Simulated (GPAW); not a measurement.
# Collinear magnetic orders of Fe2 V8 Fe2 110 with GPAW, part 2 of 2

Wanted: the moments of Fe2 V8 Fe2 110 and the energy of each order that was tried.

GPAW 26.7.0; PBE; plane waves with GPAW's PAW setups, scalar-relativistic.

So far. Step 2 (Order 1, typed as ferro ++++): After 100 cycles the largest moment stands at 2.72 μB.

## 3. Order 2, typed as antiferro ++--

Reversing part of the moments tests the sign of the couplings between them.

order2.py

```python
import json
import numpy as np
from ase import Atoms
from ase.parallel import paropen, parprint
from gpaw import GPAW

atoms = Atoms(['Fe', 'Fe', 'V', 'V', 'V', 'V', 'V', 'V', 'V', 'V', 'Fe', 'Fe'],
    cell=[[1.512, -2.138291, 0.0],
         [1.512, 2.138291, 0.0],
         [0.0, 0.0, 34.585164]],
    scaled_positions=[[0.0, 0.0, 0.173485],
         [0.5, 0.5, 0.22625],
         [0.0, 0.0, 0.283553],
         [0.5, 0.5, 0.345395],
         [0.0, 0.0, 0.407237],
         [0.5, 0.5, 0.469079],
         [0.0, 0.0, 0.530921],
         [0.5, 0.5, 0.592763],
         [0.0, 0.0, 0.654605],
         [0.5, 0.5, 0.716447],
         [0.0, 0.0, 0.77375],
         [0.5, 0.5, 0.826515]],
    pbc=True,
    magmoms=[2.6, 2.6, 0.0, 0.0, 0.0, 0.0, 0.0, 0.0, 0.0, 0.0, -2.6, -2.6])
atoms.calc = GPAW(mode={'name': 'pw', 'ecut': 450},
    xc='PBE',
    kpts={'size': (20, 20, 1), 'gamma': True},
    occupations={'name': 'fermi-dirac', 'width': 0.05},
    convergence={'density': 1e-05, 'energy': 1e-05},
    maxiter=200,
    mixer={'name': 'pulay', 'beta': 0.03, 'nmaxold': 8, 'weight': 100},
    symmetry={'tolerance': 1e-4},
    txt='order2.txt')
e = atoms.get_potential_energy(force_consistent=True)
res = {'free_energy': e, 'energy_sigma0': atoms.get_potential_energy(), 'fermi_energy': atoms.calc.get_fermi_level()}
res['moments'] = atoms.get_magnetic_moments().tolist()
res['total'] = atoms.get_magnetic_moment()
parprint('site moments (muB):', np.round(res['moments'], 3))
parprint(f"total moment: {res['total']:.3f} muB")
parprint(f'free energy: {e:.6f} eV')
atoms.calc.write('order2.gpw')
with paropen('results.json', 'w') as f:
    json.dump(res, f)
```

Run with:

```sh
OMP_NUM_THREADS=1 mpirun -n 8 gpaw python order2.py > order2.log
```

Numbers of over 12 decimals in the logs are rounded to 6 here.

What it wrote:

```text
site moments (muB): [ 2.721  2.085 -0.366 -0.05  -0.011 -0.008  0.008  0.011  0.05   0.366
 -2.085 -2.721]
total moment: 0.000 muB
free energy: -102.251663 eV

--- order2.txt ---
Input parameters:
  mode=PW(ecut=450),
  convergence={'density': 1e-05, 'energy': 1e-05},
  kpts=MonkhorstPack(size=(20, 20, 1), gamma=True),
  maxiter=200,
  mixer=Pulay(name='pulay', nmaxold=8, beta=0.03, weight=100, sigma=0.015, g_ss=None),
  occupations=Occupations(name='fermi-dirac', width=0.05),
  symmetry=Symmetry(tolerance=0.0001),
  xc=XC(name='PBE')

Diagonalizing LCAO Hamiltonian
Converting LCAO to pw mode

           Fe

       Fe

           V

       V

           V

       V

           V

       V

           V

       V

           Fe

       Fe

Atoms  # Å, Bohr magnetons
|    | symbol |        x |        y |         z |    initial magnetic moments |
|----|--------|----------|----------|-----------|-----------------------------|
|  0 |     Fe | 0.000000 | 0.000000 |  6.000007 | ( 0.0000,  0.0000,  2.6000) |
|  1 |     Fe | 1.512000 | 0.000000 |  7.824893 | ( 0.0000,  0.0000,  2.6000) |
|  2 |      V | 0.000000 | 0.000000 |  9.806727 | ( 0.0000,  0.0000,  0.0000) |
|  3 |      V | 1.512000 | 0.000000 | 11.945543 | ( 0.0000,  0.0000,  0.0000) |
|  4 |      V | 0.000000 | 0.000000 | 14.084358 | ( 0.0000,  0.0000,  0.0000) |
|  5 |      V | 1.512000 | 0.000000 | 16.223174 | ( 0.0000,  0.0000,  0.0000) |
|  6 |      V | 0.000000 | 0.000000 | 18.361990 | ( 0.0000,  0.0000,  0.0000) |
|  7 |      V | 1.512000 | 0.000000 | 20.500806 | ( 0.0000,  0.0000,  0.0000) |
|  8 |      V | 0.000000 | 0.000000 | 22.639621 | ( 0.0000,  0.0000,  0.0000) |
|  9 |      V | 1.512000 | 0.000000 | 24.778437 | ( 0.0000,  0.0000,  0.0000) |
| 10 |     Fe | 0.000000 | 0.000000 | 26.760271 | ( 0.0000,  0.0000, -2.6000) |
| 11 |     Fe | 1.512000 | 0.000000 | 28.585157 | ( 0.0000,  0.0000, -2.6000) |

Unit cell  # Å
| periodic |        x |         y |         z |   lengths |     angles |
|----------|----------|-----------|-----------|-----------|------------|
|      yes | 1.512000 | -2.138291 |  0.000000 |  2.618861 |  90.000000 |
|      yes | 1.512000 |  2.138291 |  0.000000 |  2.618861 |  90.000000 |
|      yes | 0.000000 |  0.000000 | 34.585164 | 34.585164 | 109.471223 |

Number of symmetries: 4

BZ-sampling:
  Number of BZ points: 400
  Number of IBZ points: 111

  Monkhorst-Pack size: [20, 20, 1]
  Monkhorst-Pack shift: [0.025, 0.025, 0.0]

Plane wave coefficients: 4941
Cutoff: 450.000000 eV

Spin-components: 2 (collinear spins)
Bands:           86
Projectors:      72
Spin-degeneracy: 1
Datatype:        complex128

Parallelization:
  kpt:    8
  domain: 1
  band:   1

Density:
  Valence electrons: 136.0
  Components: 2
  Grid points: [ 14  14 175]
  Charge: 0.0  # |e|

Potential:
  Grid points: [ 14  14 175]

[... setups left out ...]
Reference energy: -345041.782897  # eV

eigensolver:
  PPCG
  Converge bands: occupied
  niter=2

density mixing:
  Pulay-Mixer
  Linear mixing parameters: 0.03
  Old densities: 8
  Fourier metric: weight=100, sigma=0.015

occupation numbers:
  Fermi-Dirac:
    width: 0.0500  # eV

poisson solver:
  ecut: 3600.000000  # eV

xc functional:
  name: PBE with 2 nearest neighbor stencil

convergence criteria:
- Maximum integral of absolute [dens]ity change: 1e-05 electrons / valence electron
- Maximum [total energy] change in last 3 cyles: 1e-05 eV / valence electron
- Maximum integral of absolute [eigenst]ate change: 4e-08 eV^2 / valence electron
maximum number of iterations: 200

SCF iterations
|iter     |      energy | eigst |  dens |  magmom |
|---------|-------------|-------|-------|---------|
|iter:   1|       0s | -134.418793 | +0.74 |       |  +0.0000|
|iter:   2|      11s | -650.523301 | +2.62 | -0.60 |  -0.0000|
|iter:   3|      23s | -247.269556 | +1.75 | -0.38 |  +0.0000|
|iter:   4|      35s | -122.556027 | +1.27 | -0.42 |  +0.0000|
|iter:   5|      46s | -116.715130 | +0.81 | -0.68 |  +0.0000|
|iter:   6|      58s | -156.018567 | +1.02 | -0.80 |  +0.0000|
|iter:   7|      69s | -141.036075 | +0.41 | -0.55 |  -0.0000|
|iter:   8|      81s | -142.613978 | -0.47 | -0.57 |  -0.0000|
|iter:   9|      92s | -149.572911 | -0.74 | -0.57 |  -0.0000|
|iter:  10|     104s | -610.249487 | +1.84 | -0.55 |  +0.0000|
[... 94 iterations left out ...]
|iter: 105|    1172s | -102.178240c| -8.05c| -4.73 |  +0.0000|
|iter: 106|    1178s | -102.178240c| -8.11c| -4.74 |  +0.0000|
|iter: 107|    1183s | -102.178240c| -8.15c| -4.74 |  +0.0000|
|iter: 108|    1189s | -102.178241c| -8.13c| -4.75 |  +0.0000|
|iter: 109|    1195s | -102.178241c| -7.97c| -4.78 |  +0.0000|
|iter: 110|    1200s | -102.178241c| -8.08c| -4.80 |  +0.0000|
|iter: 111|    1206s | -102.178241c| -8.06c| -4.85 |  +0.0000|
|iter: 112|    1211s | -102.178240c| -8.26c| -4.88 |  +0.0000|
|iter: 113|    1217s | -102.178239c| -7.99c| -4.94 |  +0.0000|
|iter: 114|    1222s | -102.178239c| -8.19c| -5.02c|  +0.0000|

Converged in 114 steps
Energy contributions relative to reference atoms: (reference = -345041.782897)

Energy contributions:
  Kinetic:          -0.476722
  Coulomb:          -4.286988
  Zero:              1.734565
  External:          0.000000
  Xc:              -99.075668
  Entropy:          -0.146849
  Spinorbit:         0.000000
  ----------------------------
  Free energy:    -102.251663
  Extrapolated:   -102.178239

dipole moment: (-44.056096, -0.000000, -0.000672)  # |e|*Ang

Total magnetic moment: (0.000000, 0.000000, 0.000021)

Local magnetic moments
|        x |        y |         z |
|----------|----------|-----------|
| 0.000000 | 0.000000 |  2.720586 |  # Fe   0
| 0.000000 | 0.000000 |  2.084801 |  # Fe   1
| 0.000000 | 0.000000 | -0.365569 |  # V    2
| 0.000000 | 0.000000 | -0.050098 |  # V    3
| 0.000000 | 0.000000 | -0.010626 |  # V    4
| 0.000000 | 0.000000 | -0.008440 |  # V    5
| 0.000000 | 0.000000 |  0.008438 |  # V    6
| 0.000000 | 0.000000 |  0.010618 |  # V    7
| 0.000000 | 0.000000 |  0.050122 |  # V    8
| 0.000000 | 0.000000 |  0.365582 |  # V    9
| 0.000000 | 0.000000 | -2.084813 |  # Fe  10
| 0.000000 | 0.000000 | -2.720586 |  # Fe  11

Fermi level: 5.372
Eigenvalues  # (at kpt = [-0.000, -0.000, 0.000])
| band index |      eig [eV] | occ [0-1] |      eig [eV] | occ [0-1] |
|------------|---------------|-----------|---------------|-----------|
|          0 |       -58.674 |     1.000 |       -58.674 |     1.000 |
|        ... |               |           |               |           |
|         57 |         4.817 |     1.000 |         4.817 |     1.000 |
|         58 |         4.822 |     1.000 |         4.822 |     1.000 |
|         59 |         4.827 |     1.000 |         4.827 |     1.000 |
|         60 |         5.056 |     0.998 |         5.056 |     0.998 |
|         61 |         5.179 |     0.979 |         5.179 |     0.979 |
|         62 |         5.277 |     0.870 |         5.277 |     0.870 |
|         63 |         5.281 |     0.862 |         5.281 |     0.862 |
|         64 |         5.353 |     0.594 |         5.353 |     0.594 |
|         65 |         5.420 |     0.278 |         5.420 |     0.278 |
|         66 |         5.452 |     0.168 |         5.452 |     0.168 |
|         67 |         5.578 |     0.016 |         5.578 |     0.016 |
|         68 |         5.591 |     0.013 |         5.591 |     0.013 |
|         69 |         5.702 |     0.001 |         5.702 |     0.001 |
|         70 |         5.732 |     0.001 |         5.732 |     0.001 |
|         71 |         5.756 |     0.000 |         5.756 |     0.000 |
|         72 |         5.834 |     0.000 |         5.834 |     0.000 |
|        ... |               |           |               |           |
|         85 |         7.400 |     0.000 |         7.401 |     0.000 |

No gap
No difference between direct/indirect transitions
```

Elapsed: 21 min, on 8 MPI ranks of Intel Xeon 6975P-C (Granite Rapids), shared host; peak memory 3.7 GiB; 2.8 h of CPU time.

Spin moment in the augmentation sphere by atom:

| atom | spin moment in the augmentation sphere (μB) |
| --- | --- |
| Fe1 | 2.72 |
| Fe2 | 2.08 |
| V3 | -0.37 |
| V4 | -0.05 |
| V5 | -0.01 |
| V6 | -0.01 |
| V7 | 0.01 |
| V8 | 0.01 |
| V9 | 0.05 |
| V10 | 0.37 |
| Fe11 | -2.08 |
| Fe12 | -2.72 |

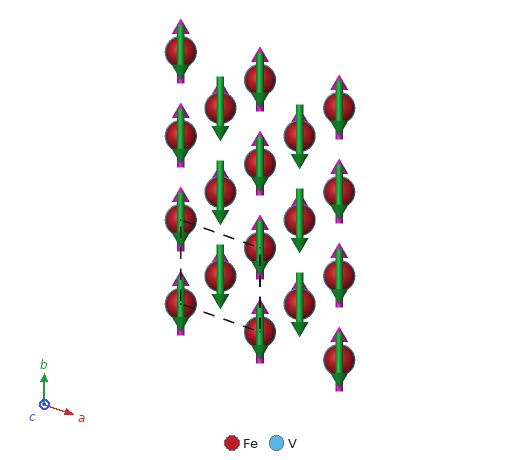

Spin moment in the augmentation sphere as arrows, the longest 2.72 μB. Up and down stand for the sign. Arrows give size and sign along the axis of quantisation, drawn up and down the page. Each arrow also spans its atom, so small moments look longer than they are. The two directions have two colours. 2×3×1 cells are drawn. Some periodic images of atoms are drawn too.

Numbers from this step:

| Item | Value |
| --- | --- |
| magnetization | 0 μB |
| final state | antiferromagnetic |

It lies level with the first start, and its largest moment is 2.72 μB against 2.72 μB.

## 4. Ranking

These are free energies at a smearing of 0.05 eV, so its entropy term is in the differences. They are divided by the number of seeded atoms, so that cells of unlike size compare.

Orders:

| start | final state | typed order kept | energy over the lowest (meV a seeded atom) | largest site moment (μB) | net moment (μB a primitive cell) | mesh matched | CPU time (s) |
| --- | --- | --- | --- | --- | --- | --- | --- |
| ferro ++++ | ferrimagnetic | yes | 0 | 2.721 | 8.702 | yes | 9677 |
| antiferro ++-- | antiferromagnetic | yes | 0.03045 | 2.721 | 0 | yes | 9979 |

## 5. Results

| Quantity | Value |
| --- | --- |
| lowest state found | ferrimagnetic (typed ferro ++++) |
| largest site moment | 2.72 μB |
| next state | antiferromagnetic, 0.0305 meV a seeded atom higher |

In words: The lowest state found is ferrimagnetic, reached from the start ferro ++++, with moments up to 2.72 μB. The two lowest states lie so close that the mesh, the functional or spin–orbit coupling could swap them. This is the lowest of 2 finished starts, no proof of the ground state.

[Logs and program files are shortened in this print: banners, set-up blocks, solver, clock and traceback lines can be left out without a mark of their own.]

[Logs are printed without paths, hosts, clocks, repeated set-up lines and the standing remarks that a program may print on its own settings, such as how far it seeks lower states.]

[Hosts, paths, dates, database ids (printed as entryN), source tags and the programs' standing remarks are cut or masked in the printed files.]

[Where a cell is said to come from a database of computed structures, the database is the Materials Project.]
